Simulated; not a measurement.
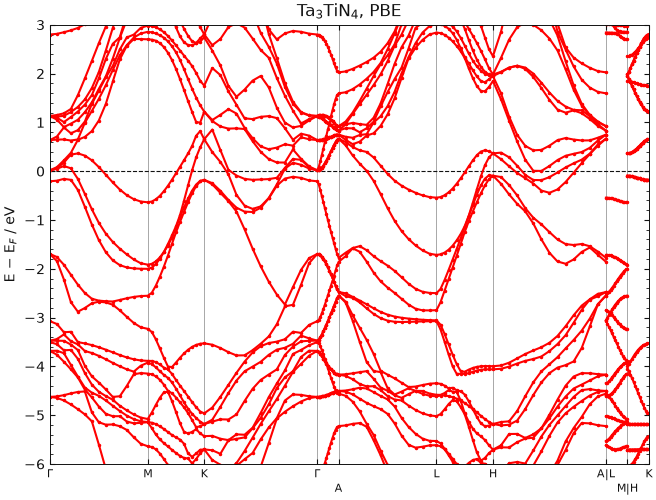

Describe the figure.

Band structure of Ta$_{3}$TiN$_{4}$, space group P-3m1 (No. 164), 8 atoms in the cell. Computed with an electronic-structure code: DFT PBE, scalar-relativistic, plane waves, PAW, no spin polarisation, 12×12×4 k mesh, 420 eV cutoff. Energies are counted from the Fermi level.

A metal: bands cross the Fermi level along this path. At A the nearest levels lie 1.77 eV below and 0.67 eV above the Fermi level.

The structure is an invented one, so it need not be a known or stable phase. The electron count is odd and the run has no spin polarisation, so a magnetic state may lie lower. Spin-orbit coupling is left out, which matters for Ta.

Timing: the PBE single point behind this (8 atoms in its input) took 4.2 min (wall time) on one thread of Intel Xeon at 2.5 GHz (Skylake/Cascade Lake), with a peak memory of 0.66 GiB. The host was shared, and the program was a development build.
